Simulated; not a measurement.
**WTe2: Wannier-function calculation**

System: WTe2 (slab, 6 atoms in the cell).
Method: maximally localised Wannier functions of r2SCAN bands, plane waves, PAW.

The run did not end well. The geometry comes from this level: r2scan-rvv10. It belongs to a series of runs on one base structure; here: all s p, disentangled. Figures and captions count atoms from 1; the log counts them from 0 in places.

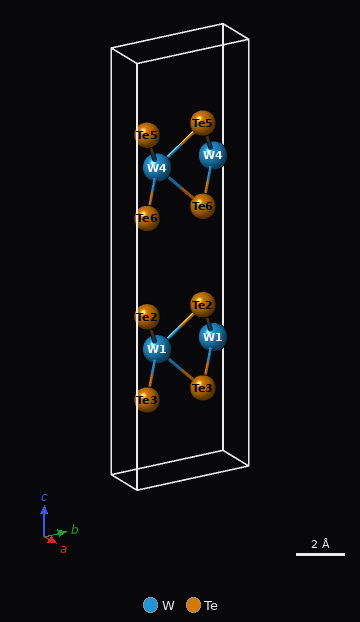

Fig. 1: The input geometry (ball-and-stick view of the 1 × 2 repeat of the cell, with the vacuum cut short, seen slightly off an axis; atoms are numbered from 1 in the order of the input). Near neighbours in the crystal (not all of them lie inside the picture): W has 6 Te at 2.72 Å; Te has 3 W at 2.72 Å.

**What the run reported**

- outcome: stopped at the time limit
- electrons treated: 92
- free energy: −48774.2756 eV
- Fermi energy: −4.812 eV
- gap on the k-point mesh: 1.16 eV
- hardware: 4 threads of Arm Neoverse V1, 24 GiB of memory available, shared host
- wall time: 3.3 min (CPU time 13 min)
- peak memory: 2.7 GiB

**Diagnosis**

The run was cut off by its time limit, so the output is incomplete. Warnings of the run: the exchange-correlation potential is rough where the density is thin.

**Input file**
```yaml
crystal:
  lattice:
    - [3.5363345991, 0.0, 0.0]
    - [-1.7681672995, 3.0625555991, 0.0]
    - [0.0, 0.0, 45.8634115184]
  atoms:
    - { symbol: W, position: [0.3333333333, 0.6666666667, 0.2196247889] }
    - { symbol: Te, position: [0.6666666667, 0.3333333333, 0.2588855481] }
    - { symbol: Te, position: [0.6666666667, 0.3333333333, 0.180406657] }
    - { symbol: W, position: [0.3333333333, 0.6666666667, 0.3908836551] }
    - { symbol: Te, position: [0.6666666667, 0.3333333333, 0.430101787] }
    - { symbol: Te, position: [0.6666666667, 0.3333333333, 0.3516228959] }
  periodic: [true, true, false]
kpoints:
  mp_grid: { grid: [6, 6, 1] }
  band_path:
    path:
      - [0, 0, 0]
      - [0.5, 0, 0]
      - [0.3333333333333, 0.3333333333333, 0]
      - [0, 0, 0]
    npoints: 10
hamiltonian:
  xc: r2scan
scf:
  occupations: { method: fixed }
  n_extra_bands: 24
output:
  forces: false
  stress: false
  eigenvalues: true
  wannier:
    kmesh: [6, 6, 1]
    projections:
      - { species: W, l: s, shell: 6 }
      - { species: W, l: p, shell: 6 }
      - { species: Te, l: s, shell: 5 }
      - { species: Te, l: p, shell: 5 }
    minimise: true
    write_hr: true
    conv_tol: 1.0e-08
    max_iter: 3000
    disentanglement: { window: [-30.81, 12.35], frozen_window: [-12.81, -2.15] }
  write_density: true
  write_potential: true
  elf: true
  volumetric_format: npy
```

Command:
```bash
dft run input.yaml --threads 4 --pin off --max-ram 5529MiB --backend cpu --events-out ev --progress --plain --runs-dir out
```

**What the program printed**
```
W: the file doesn't list 6p, so it is added from the neutral free atom; the dataset's partial waves leave at most 2.5e-6 of an orbital's norm unspanned inside its sphere
scf.n_extra_bands = 24 over 46 filled bands (N_el = 92.0): the run solves 70 bands
Engine: dft, aarch64-unknown-linux-gnu
Pseudopotentials: kind: paw
Pseudopotential: W, paw, valence charge 14, recommended cutoff 500 eV (meta_gga), W.paw
Pseudopotential: Te, paw, valence charge 16, recommended cutoff 500 eV (meta_gga), Te.paw
Functional definition: r2SCAN
  parameter k0 = 0.174
  parameter k1 = 0.065
  parameter a1 = 4.9479
  exchange = r2scan_x(k0 = k0, k1 = k1, a1 = a1)
  correlation = r2scan_c
Crystal: 6 atoms, lattice volume = 496.711 Å³
Basis set: ecut = 500 eV, 12683 PW (Γ), exchange–correlation on 108×108×1440 points (64 copies of the dense FFT grid, shifted against one another)
Bands: 70, of which v1, the nominal top of the filled ones, is band 46 counted from 1 (45 counted from 0)
Symmetry: 12 space group operations
Space group: P-6m2 (ITA 187), of the structure as read, at distance tolerance 7.9e-5 Å
k-points: 7 of 36 (time reversal used)
Non-local potential: W, projectors of the file, l = 0: 3, l = 1: 2, l = 2: 2, l = 3: 1
Non-local potential: Te, projectors of the file, l = 0: 2, l = 1: 2, l = 2: 2, l = 3: 2
PAW form: soft (Blöchl's): semilocal exchange-correlation on the pseudo side does not see the compensation charge
PAW frozen core: W, regenerated for the run's functional (the file was generated under x = pbe(κ = 0.804, μ = 0.2195149727645171), c = pbe(β = 0.06672455060314922))
PAW frozen core: Te, regenerated for the run's functional (the file was generated under x = pbe(κ = 0.804, μ = 0.2195149727645171), c = pbe(β = 0.06672455060314922))
PAW one-centre angular grid: W, 590 points (default); XC on 160 Gauss nodes
PAW one-centre angular grid: Te, 590 points (default); XC on 160 Gauss nodes
Initial density: superposition of atomic densities (neutral atoms: chi_scale 0, normalization atom), corrected by the library's trained network
Initial wavefunctions: pseudopotential atomic-orbital guess
Functional: x = r2scan, c = r2scan; τ floored in thin density (d = 2e-4 eV/Å³)
SCF iter   1: F=—  HF=-48774.155822 eV  |F-HF|=—  |Δ(HF+E_count)|=         —  Δρ=2.99e-3  dr2=5.15e-2  dr2_τ=7.76e-2  ethr=1.77e-3  ⟨swp⟩=6.7  Hψ=2096  notcnv=0  defer=150
preconditioner: auto → Resta (q_TF=auto, 2.060 Å⁻¹)  ε∞=1.8  [insulator: Δε(μ)=1.134 eV  Ē_g=11.214 eV  n_scr=48 (ndim 8)  ℏωp=10.0 eV  f_vac=0.670  ε∞_Penn≈1.8  vacuum switching on, ρ_ref=9.1e-3 e/Å³]
SCF iter   2: F=—  HF=-48774.279895 eV  |F-HF|=—  |Δ(HF+E_count)|=   1.24e-1  Δρ=2.28e-3  dr2=1.77e-1  dr2_τ=1.92e-3  ethr=5.60e-5  ⟨swp⟩=5.3  Hψ=1164  notcnv=0  defer=154
SCF iter   3: F=—  HF=-48774.268695 eV  |F-HF|=—  |Δ(HF+E_count)|=   1.12e-2  Δρ=1.45e-3  dr2=1.72e-2  dr2_τ=3.44e-4  ethr=5.60e-5  ⟨swp⟩=4.4  Hψ=612  notcnv=0  defer=154
SCF iter   4: F=—  HF=-48774.276573 eV  |F-HF|=—  |Δ(HF+E_count)|=   7.88e-3  Δρ=9.89e-4  dr2=1.74e-2  dr2_τ=1.12e-3  ethr=1.87e-5  ⟨swp⟩=4.1  Hψ=643  notcnv=0  defer=154
SCF iter   5: F=—  HF=-48774.275501 eV  |F-HF|=—  |Δ(HF+E_count)|=   1.07e-3  Δρ=1.54e-4  dr2=1.63e-4  dr2_τ=1.40e-5  ethr=1.87e-5  ⟨swp⟩=3.3  Hψ=576  notcnv=0  defer=154
SCF iter   6: F=—  HF=-48774.275488 eV  |F-HF|=—  |Δ(HF+E_count)|=   1.23e-5  Δρ=5.96e-5  dr2=2.29e-5  dr2_τ=7.92e-7  ethr=1.77e-7  ⟨swp⟩=4.0  Hψ=895  notcnv=0  defer=154
SCF iter   7: F=—  HF=-48774.275591 eV  |F-HF|=—  |Δ(HF+E_count)|=   1.02e-4  Δρ=2.70e-5  dr2=1.10e-5  dr2_τ=3.34e-7  ethr=2.49e-8  ⟨swp⟩=3.1  Hψ=737  notcnv=0  defer=154
SCF iter   8: F=—  HF=-48774.275595 eV  |F-HF|=—  |Δ(HF+E_count)|=   4.37e-6  Δρ=1.53e-5  dr2=4.30e-6  dr2_τ=3.24e-8  ethr=1.20e-8  ⟨swp⟩=2.4  Hψ=505  notcnv=0  defer=153
SCF iter   9: F=—  HF=-48774.275595 eV  |F-HF|=—  |Δ(HF+E_count)|=   3.72e-7  Δρ=4.12e-6  dr2=3.08e-7  dr2_τ=1.09e-9  ethr=4.68e-9  ⟨swp⟩=2.7  Hψ=532  notcnv=0  defer=153
SCF iter  10: F=-48774.275595 eV  HF=-48774.275595 eV  |F-HF|=3.06e-8  |Δ(HF+E_count)|=   6.85e-9  Δρ=1.45e-6  dr2=3.70e-8  dr2_τ=4.11e-10  ethr=1.09e-10  ⟨swp⟩=28.9  Hψ=4823  notcnv=0
SCF 1 converged in 10 iterations: F = -48774.275595 eV  dr2 = 3.70e-8
  greatest PAW one-centre occupation: 0.999 electrons in one spin orbital (limit 2), on the W atom at site 3 (counted from 0), in its partial waves of l = 0
```

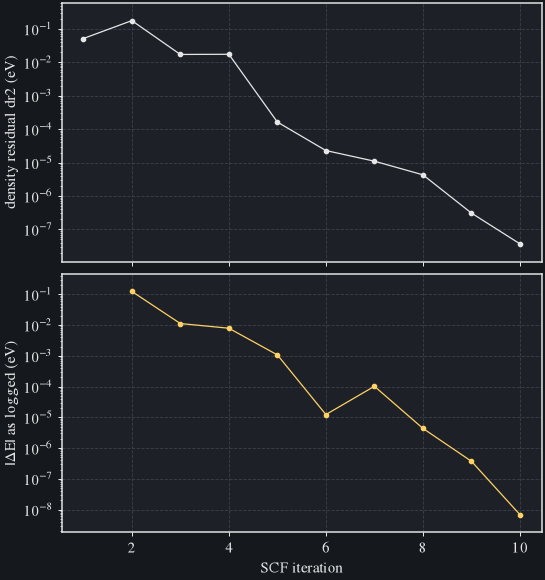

Fig. 2: Convergence of the self-consistent field: density residual dr2 and size of the energy change against the SCF iteration. The residual comes down, with one marked jump up, by a factor of about 3, at step 2. The field converged; the run failed or was cut off later.

```
NSCF: frozen V_eff on 31 k-points
NSCF: frozen V_eff on 10 k-points
the Wannier pass solved 10 of the 36 points of its mesh, and has the states at the others by symmetry: states obtained by the crystal's operations at points that were solved too leave a residual of 1.86e-12 eV (read by the count's bands and the next), within 8.33e-6 eV
NSCF: frozen V_eff on 10 k-points
the Wannier pass solved 10 of the 36 points of its mesh, and has the states at the others by symmetry: states obtained by the crystal's operations at points that were solved too leave a residual of 2.21e-12 eV (read by the count's bands and the next), within 8.33e-6 eV
NSCF: frozen V_eff on 10 k-points
the Wannier pass solved 10 of the 36 points of its mesh, and has the states at the others by symmetry: states obtained by the crystal's operations at points that were solved too leave a residual of 3.65e-12 eV (read by the count's bands and the next), within 8.33e-6 eV
WARN: The output density's exchange-correlation potential varies sharply where the density is thin. Do not read a vacuum level from v_tot or v_xc, or from such a field of the output density. On a cell that repeats whose density bears no net charge and no dipole along the vacuum's axis use v_es (v_loc + v_h of the components); under efield.dipole_correction with no amplitude use v_es + v_field, which holds any external_charges[].barrier, or the levels of the report's work_function block, which leave it out; under a non-zero efield.amplitude the vacuum is tilted and has no level; on a cell that repeats and bears such a dipole with no correction it is tilted too, and efield.dipole_correction with no amplitude gives each side of its ramp a level where efield: is served; in a cell that repeats whose density bears a net charge (total_charge, or a fill off its count) it is curved and has none; of a slab under crystal.periodic whose density bears no net charge use v_es, which has a level on each side, short of where the two are joined; of another it falls or rises all the way out and has none; of a slab beside external_charges read slab_vacuum_level instead, which it has where they leave it neutral. The grid or the basis barely resolves most such structure, and the values can differ between equally converged runs; as a rule a tighter scf.convergence.dr2_threshold does not remove it. Where the density itself ripples (under the LDA too) a higher basis.ecutwfc lessens it. The files hold the spikes' plane waves up to the density's cutoff. Files: v_tot_of_output_density and the like, and their columns of v_z.tsv (output.write_potential); v_xc_of_output_density and the like, and their columns of v_comp_z.tsv (output.write_potential_components). Measured: with its Gaussian average of σ = 0.25 Å subtracted twice, the exchange-correlation potential is over 0.1 eV at 2166 of the grid points where the equally averaged density (valence and model cores) is under 1e-3 e/Å³, and 0.345 eV at the most among them, at an averaged density of 9.6e-4 e/Å³. The input density's (outcome.potential() and, of a run that writes arrays, v_tot and v_xc) is over 0.1 eV, so measured, at 1048 points of its own thin density, 0.338 eV at the most. See output.write_potential in the manual, Limitations
SCF converged after 10 iterations
Free energy (F): -48774.275595 eV
Harris-Foulkes:  -48774.275595 eV  (|F-HF|=3.06e-8)
Internal energy: -48774.275595 eV  (E = F + TS)
E sigma→0 (E₀):  -48774.275595 eV
Fermi energy:    -4.811840 eV
--- Per-component energies (eV) ---
  E_band       = -2895.079162
  E_kinetic    = 1626.974157
  E_local      = -474576.555160  (includes V_loc(G=0)·N_el)
  E_nonlocal   = -1235.131976
  E_hartree    = 237019.426087
  E_xc         = -958.939532
  E_vxc        = -966.988479  (∫ρ·V_xc dr)
  E_paw        = -35935.017446  (= ΣΔE_a)
  E_vpaw       = -1836.675866  (= ΣTr[D̂ρ^β])
  E_aug_tail   = -0.000236  (compensation charges beyond the density's cutoff)
  E_vtau       = 54.389813  (kinetic-family band-sum trace: ∫τ·v_τ [+ j·A + Jᵃ·Aᵃ] dr)
  E_ewald      = 225285.004986
  E_core_change = -0.036476  (= ΣΔE_core)
  E_smearing   = -0.000000  (= −TS)
  E_closure    = -0.000000  (closes the sum)
  Σ components = -48774.275595   (vs F -48774.275595, Δ=0.00e0)
--- Band table (eV; the first three rows and the last of 7) ---
  k-point 0: bands = ["-80.6265", "-80.6265", "-44.2557", "-44.2557", "-44.2337", "-44.2337", "-44.2337", "-44.2337", "-42.3788", "-42.3788", "-42.3788", "-42.3788", "-42.3656", "-42.3656", "-42.3656", "-42.3656", "-42.3123", "-42.3123", "-42.3123", "-42.3123", "-42.3011", "-42.3011", "-42.3011", "-42.3011", "-42.2993", "-42.2990", "-42.2884", "-42.2879", "-18.5309", "-18.5011", "-17.2488", "-17.1903", "-10.8815", "-10.6444", "-7.2912", "-6.8197", "-6.8197", "-6.8164", "-6.8164", "-6.6509", "-5.8574", "-5.8574", "-5.8523", "-5.8523", "-5.5012", "-5.1728", "-1.6176 (-1.6176°)", "-1.6176 (-1.6176°)", "-1.5771 (-1.5771°)", "-1.5771 (-1.5771°)", "-1.3084 (-1.3084°)", "-1.3084 (-1.3084°)", "-1.2636 (-1.2636°)", "-1.2636 (-1.2636°)", "-0.2637 (-0.2743°)", "-0.1752 (-0.1949°)", "0.5267", "0.7984", "1.1485", "1.4242", "2.0620", "2.5742", "2.6441", "3.7412", "3.7893", "3.8879", "4.4487", "4.5871", "4.5871", "4.6584"]
  k-point 1: bands = ["-80.6256", "-80.6256", "-44.2593", "-44.2593", "-44.2586", "-44.2586", "-44.2412", "-44.2412", "-42.3743", "-42.3743", "-42.3733", "-42.3733", "-42.3681", "-42.3681", "-42.3619", "-42.3619", "-42.3128", "-42.3128", "-42.3088", "-42.3087", "-42.3063", "-42.3061", "-42.2988", "-42.2988", "-42.2939", "-42.2935", "-42.2854", "-42.2849", "-18.1089", "-18.0784", "-16.9767", "-16.9212", "-10.4198", "-10.1798", "-7.8108", "-7.7967", "-7.7003", "-7.4021", "-6.4926", "-6.4872", "-6.3864", "-6.3791", "-6.1556", "-5.8593", "-5.5658", "-5.3562", "-2.7768", "-2.5464", "-2.3412", "-2.1827", "-2.0044", "-1.9603", "-1.2145 (-1.2145°)", "-1.1631 (-1.1631°)", "0.2563 (0.2396°)", "0.3148 (0.2895°)", "1.0794", "1.2977", "1.6575", "2.3300", "2.8967", "3.1250", "3.1352", "3.3265", "3.4191", "3.7180", "3.8588", "4.2347", "5.1347", "5.2090"]
  k-point 2: bands = ["-80.6236", "-80.6236", "-44.3085", "-44.3085", "-44.2667", "-44.2667", "-44.2562", "-44.2562", "-42.3760", "-42.3759", "-42.3658", "-42.3658", "-42.3624", "-42.3624", "-42.3540", "-42.3539", "-42.3142", "-42.3141", "-42.3137", "-42.3136", "-42.2984", "-42.2983", "-42.2947", "-42.2946", "-42.2850", "-42.2847", "-42.2790", "-42.2785", "-17.0308", "-16.9991", "-16.2999", "-16.2525", "-10.0021", "-9.9509", "-9.2063", "-9.0094", "-8.9950", "-8.9075", "-7.1841", "-7.1747", "-6.8297", "-6.4560", "-6.0808", "-5.9961", "-5.8112", "-5.7944", "-3.1871", "-2.9408", "-2.8195", "-2.7938", "-1.9026", "-1.5222", "-0.7970", "-0.7146", "0.1355 (0.1355°)", "0.4931 (0.4931°)", "1.2866 (1.2842°)", "1.4623 (1.4551°)", "1.5565 (1.5553°)", "2.1148", "2.1835", "2.5394", "2.8211", "3.3301", "3.4631", "4.0241", "4.1969", "4.9245", "4.9483", "5.3801"]
  k-point 6: bands = ["-80.6222", "-80.6222", "-44.3122", "-44.3122", "-44.3010", "-44.3010", "-44.2720", "-44.2720", "-42.3670", "-42.3669", "-42.3660", "-42.3660", "-42.3610", "-42.3610", "-42.3498", "-42.3498", "-42.3192", "-42.3191", "-42.3185", "-42.3185", "-42.2904", "-42.2903", "-42.2854", "-42.2853", "-42.2806", "-42.2802", "-42.2751", "-42.2746", "-15.8805", "-15.8487", "-15.6023", "-15.5633", "-10.1709", "-10.1442", "-9.8744", "-9.8487", "-9.1717", "-9.1370", "-8.3968", "-8.2967", "-8.2335", "-8.1703", "-7.0320", "-6.7331", "-4.8569", "-4.8118", "-3.6479", "-3.6474", "-2.7128", "-2.4806", "-1.8856", "-1.6797", "-0.5519", "-0.1522", "0.0469", "0.1510", "0.1722", "0.5820", "2.2749", "3.5207 (3.5206°)", "3.7418 (3.7418°)", "3.8711 (3.8711°)", "4.4562 (4.4557°)", "4.5731 (4.5724°)", "4.8289 (4.8266°)", "5.2368 (5.2121°)", "5.4462 (5.3428°)", "5.5689", "5.7791", "5.7917"]
  ° read free of the cell's end (the report's vacuum.weakly_bound_levels)
```
